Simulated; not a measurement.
# FeSi (Pm-3m): energies of magnetic orders, part 2 of 2

Which of a few magnetic orders of FeSi (Pm-3m) is lowest at one geometry?

DFT r²SCAN, scalar-relativistic, plane waves, PAW.

**8. No spin polarisation**

File input.yaml:

```yaml
crystal:
  lattice:
    - [2.7269995991, 0.0, 0.0]
    - [0.0, 2.7269995991, 0.0]
    - [0.0, 0.0, 2.7269995991]
  atoms:
    - { symbol: Fe, position: [0.5, 0.5, 0.5] }
    - { symbol: Si, position: [0.0, 0.0, 0.0] }
basis:
  ecutwfc: 500
  ecutrho_ratio: 4
kpoints:
  mp_grid: { grid: [16, 16, 16] }
hamiltonian:
  xc: r2scan
scf:
  occupations: { method: gaussian, width: 0.05 }
output:
  forces: true
  stress: true
  eigenvalues: true
```

Run with:

```console
$ dft run input.yaml --threads 2 --pin off --max-ram 5120MiB --backend cpu --events-out ev --progress --plain --runs-dir out
```

Output, cut to the lines that bear on the results:

```text
Warning: RAYON_NUM_THREADS=2 ignored (pool sized by the plan → 2); use --threads N
[...]
Pseudopotentials: kind: paw
Pseudopotential: Fe, paw, valence charge 16, recommended cutoff 500 eV (meta_gga), Fe.paw
Pseudopotential: Si, paw, valence charge 4, recommended cutoff 500 eV (meta_gga), Si.paw
Functional definition: r2SCAN
[...]
Crystal: 2 atoms, lattice volume = 20.279 Å³
Basis set: ecut = 500 eV, 485 PW (Γ), exchange–correlation on 80×80×80 points (64 copies of the dense FFT grid, shifted against one another)
Bands: 14, of which v1, the nominal top of the filled ones, is band 10 counted from 1 (9 counted from 0)
Symmetry: 48 space group operations
Space group: Pm-3m (ITA 221), of the structure as read, at distance tolerance 2.7e-5 Å
k-points: 165 of 4096
[...]
SCF iter   1: F=—  HF=-5125.414292 eV  |F-HF|=—  |Δ(HF+E_count)|=         —  Δρ=1.92e-2  dr2=2.61e-2  dr2_τ=1.01e-1  ethr=1.77e-3  ⟨swp⟩=5.3  Hψ=12059  notcnv=0
[...]
SCF iter   8: F=-5125.497956 eV  HF=-5125.497956 eV  |F-HF|=1.95e-10  |Δ(HF+E_count)|=   2.41e-9  Δρ=1.25e-6  dr2=3.11e-10  dr2_τ=3.57e-11  ethr=2.11e-10  ⟨swp⟩=2.9  Hψ=7391  notcnv=0
[...]
SCF converged after 8 iterations
Free energy (F): -5125.497956 eV
[...]
E sigma→0 (E₀):  -5125.497773 eV
Entropy (-TS):   -0.000366 eV (-0.183 meV/atom)
Fermi energy:    19.209728 eV
[...]
--- Forces (eV/Å), atoms counted from 1 ---
  atom   1  Fe     0.00000000    -0.00000000    -0.00000000
  atom   2  Si     0.00000000    -0.00000000    -0.00000000
[...]
--- Stress (GPa, compression-positive) ---
        0.045362       0.000000       0.000000
        0.000000       0.045362       0.000000
        0.000000       0.000000       0.045362
  P = ⅓ Tr σ = 0.0454 GPa (0.454 kbar)
--- Band table (eV; the first three rows and the last of 165) ---
  k-point 0: bands = ["-71.5046", "-36.2108", "-36.2108", "-36.2108", "3.5947", "14.9019", "14.9019", "17.9463", "17.9463", "17.9463", "22.5984", "22.5984", "22.5984", "27.4943"]
[...]
```

Run time: 3.6 s. Hardware: 2 threads of Arm Neoverse V1, shared host; peak memory 0.37 GiB.

In short: volume 10.140 Å³/atom, pressure 0.05 GPa, a metal on this mesh.

**9. Comparison**

Orders of one name are numbered as they were run above.

```csv
order,above the lowest (meV/atom),largest moment (μB),pressure (GPa),gap on the mesh (eV),order kept
ferromagnetic,0.0,0.00,0.0,0.00,no
"antiferromagnetic, propagation vector (1/2, 1/2, 1/2)",0.0,0.00,0.1,0.00,no
"antiferromagnetic, propagation vector (0, 1/2, 1/2)",0.0,0.00,0.0,0.00,no
"antiferromagnetic, propagation vector (0, 0, 1/2)",0.0,0.00,0.1,0.00,no
no spin polarisation,0.0,0.00,0.0,0.00,yes
```

The first row is the run of the earlier session that started with parallel moments (-2562.7489 eV/atom). A larger cell is measured against the parallel state in that same cell where that was run, so that mesh errors cancel.

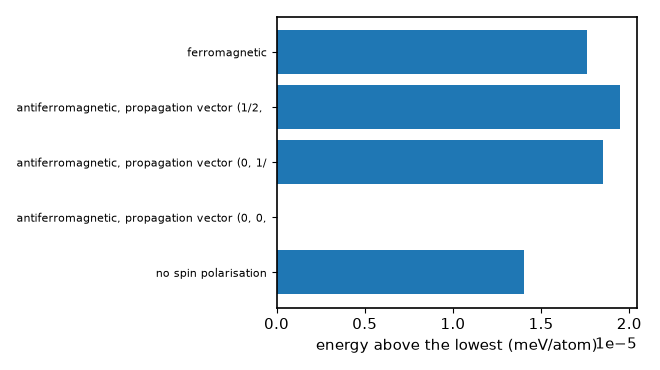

Energy of each order.

The work goes on in this order: no spin polarisation, the lowest.

**10. Relaxing the chosen order**

Edit input.yaml of step 8 so:

```diff
@@ -21 +21,5 @@
   eigenvalues: true
+relax:
+  f_tol: 0.01
+  max_steps: 30
+  cell: { stress_tol: 0.05 }
```

Run with:

```console
$ dft run input.yaml --threads 2 --pin off --max-ram 5120MiB --backend cpu --events-out ev --progress --plain --runs-dir out
```

Output, cut to the lines that bear on the results:

```text
Warning: RAYON_NUM_THREADS=2 ignored (pool sized by the plan → 2); use --threads N
[...]
Pseudopotentials: kind: paw
Pseudopotential: Fe, paw, valence charge 16, recommended cutoff 500 eV (meta_gga), Fe.paw
Pseudopotential: Si, paw, valence charge 4, recommended cutoff 500 eV (meta_gga), Si.paw
Functional definition: r2SCAN
[...]
Crystal: 2 atoms, lattice volume = 20.279 Å³
Basis set: ecut = 500 eV, 485 PW (Γ), exchange–correlation on 80×80×80 points (64 copies of the dense FFT grid, shifted against one another)
Bands: 14, of which v1, the nominal top of the filled ones, is band 10 counted from 1 (9 counted from 0)
Symmetry: 48 space group operations
Space group: Pm-3m (ITA 221), of the structure as read, at distance tolerance 2.7e-5 Å
k-points: 165 of 4096
[...]
  atom   1  Fe     0.00000000    -0.00000000     0.00000000
  atom   2  Si    -0.00000000     0.00000000    -0.00000000
[...]
--- Stress (GPa, compression-positive) ---
        0.045458       0.000000       0.000000
        0.000000       0.045458       0.000000
        0.000000       0.000000       0.045458
  P = ⅓ Tr σ = 0.0455 GPa (0.455 kbar)
--- Band table (eV; the first three rows and the last of 165) ---
  k-point 0: bands = ["-71.5047", "-36.2108", "-36.2108", "-36.2108", "3.5947", "14.9019", "14.9019", "17.9463", "17.9463", "17.9463", "22.5984", "22.5984", "22.5984", "27.4943"]
[...]
--- Relaxed structure (1 steps of the walk, 1 accepted, 1 SCFs on fresh bases) ---
  F+E_penalty+E_count = -5125.49795643 eV   max|allowed force component| = 1.058e-28 eV/Å   (the final SCF, on the basis selected at the relaxed cell)
  cell:  # Å, volume = 20.2794 Å³
    - [2.7269995991, 0.0, 0.0]
    - [0.0, 2.7269995991, 0.0]
    - [0.0, 0.0, 2.7269995991]
  atoms:
    - { symbol: Fe, position: [0.49999999999999994, 0.49999999999999994, 0.49999999999999994] }
    - { symbol: Si, position: [0.0, 0.0, 0.0] }
```

Run time: 7.1 s. Hardware: 2 threads of Arm Neoverse V1, shared host; peak memory 0.39 GiB.

The steps of the relaxation:

```csv
step,energy from step 1 (meV/atom),largest force component (eV/Å),pressure (GPa),volume (Å³/atom)
1,0.0,0.000,0.05,10.140
2,0.0,0.000,0.05,10.140
```

Step 1 is the start. Step 2 repeats the geometry before it on a plane-wave basis chosen anew for the final cell, which leaves the energy as it was. The run keeps the 48 symmetry operations that it found, so it can't reach a distortion that breaks them.

Result: volume 10.140 Å³/atom, pressure 0.05 GPa, metallic.

**11. Summary of results**

The summary covers parts 1 to 2.

| quantity | value |
| --- | --- |
| orders tried | 5 |
| lowest | no spin polarisation |
| largest moment there | 0.00 μB |
| volume in the chosen order | 10.14 Å³/atom at 0.05 GPa |

What this shows: Of the orders that kept their pattern, the lowest is: no spin polarisation. Where the order wasn't kept, moments died or turned during the run, so that row belongs to another state than the one started. Only these orders were tried, at zero temperature; the one found in experiment may not be among them. A run loses the moments it was seeded with; other starts can end magnetic.
